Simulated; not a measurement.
## Electronic structure of CH5AlBCaCl in real space

```csv
atom,x (Å),y (Å),z (Å)
C,1.5415,-0.0498,-0.6673
Al,1.4855,-0.7698,1.1678
B,1.0411,1.1872,-1.2964
Ca,-0.7959,-0.2409,-0.1888
Cl,-0.0696,-2.5643,0.8360
H,1.4865,1.7902,-2.2480
H,-0.0510,1.7024,-0.8962
H,2.4379,-0.4544,-1.1726
H,2.6825,-1.1950,2.1045
H,0.1982,0.1346,1.7736
```

Geometry: r2SCAN-D4/def2-SVP.

Method: isolated molecule in a Gaussian basis; Kohn-Sham density functional theory, functional PBE0.

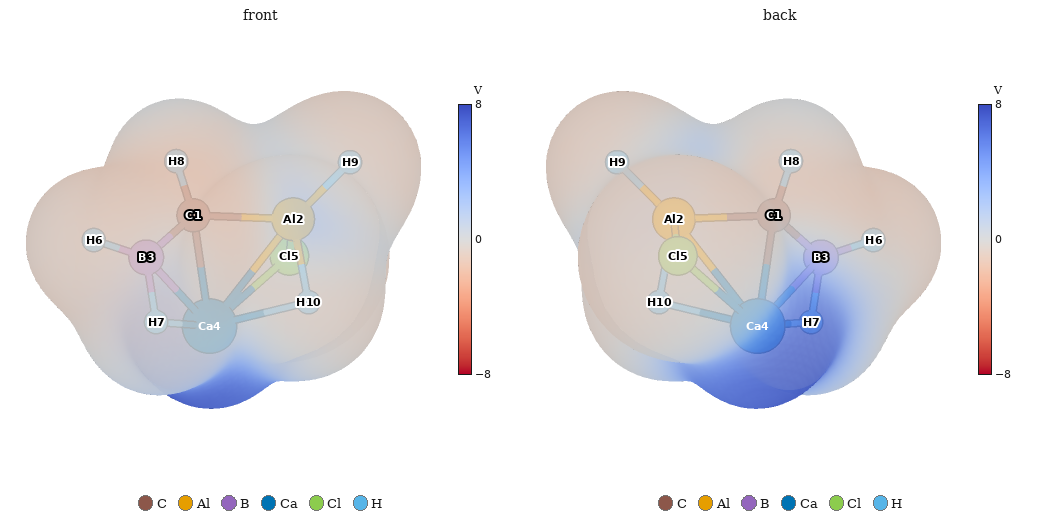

Figure 1. The molecular electrostatic potential painted on the density surface at 0.002 e/bohr³, seen from the front and from behind; the colour scale runs from red (negative) to blue (positive).

### Where is the surface potential most negative and most positive?

The most negative region (about −1.3 V, or −30 kcal/mol for a unit charge) lies over C1, the most positive (about +7.0 V, or +161 kcal/mol for a unit charge) over Ca4.

### How polar is the molecule by this calculation?

Its dipole moment is 6.85 D.

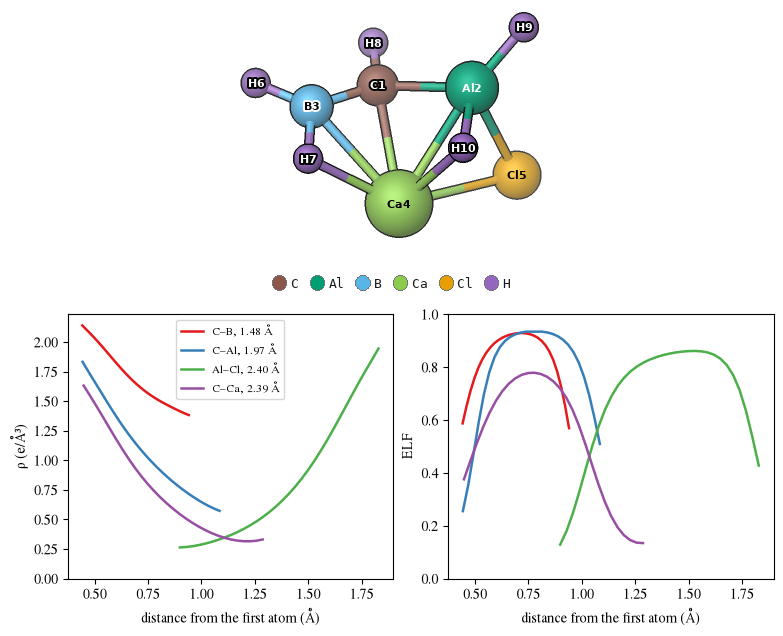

Figure 2. Electron density and electron localisation function along straight lines between neighbouring atoms. The curves leave out the atomic cores. The structure is drawn too.

### What can be read from the curves?

C–B (1.48 Å): ρ is about 1.6 e/Å³ halfway; the ELF peaks at about 0.95 between the atoms; a covalent bond.
C–Al (1.97 Å): ρ at the midpoint is about 0.66 e/Å³; the ELF peaks at about 0.95 in the valence shell of C, 0.7 Å from its nucleus, and is about 0.80 at the midpoint.
Al–Cl (2.40 Å): ρ is about 0.42 e/Å³ halfway; the ELF peaks at about 0.85 in the valence shell of Cl, 0.9 Å from its nucleus, and is about 0.75 at the midpoint.
C–Ca (2.39 Å): the density is about 0.32 e/Å³ at the midpoint; the ELF peaks at about 0.80 in the valence shell of C, 0.8 Å from its nucleus, and is about 0.15 at the midpoint.

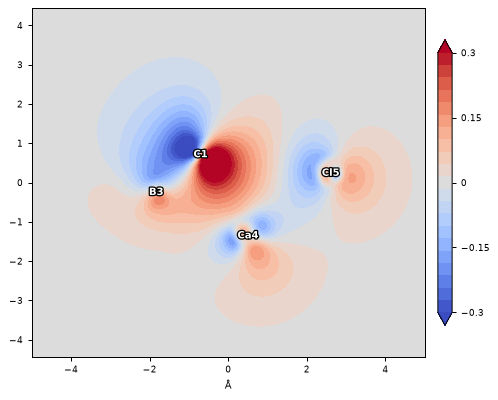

Figure 3. The HOMO on the plane of atoms C1, Ca4 and B3 (values in Å⁻³ᐟ²; the overall sign is arbitrary).

### Describe this orbital and give its energy.

By Hirshfeld shares it lies mainly on C1 (about 45 %), B3 (about 25 %) and Ca4 (about 10 %). Its energy is −6.22 eV.

The run behind this (10 atoms in its input) took 17 s (wall time) on 2 threads of Arm Neoverse V1. Command: `dft run input.yaml --threads 2 --pin off --max-ram 4350MiB --events-out events.jsonl --progress --plain --runs-dir runs`. The host was shared, and the program was a development build.
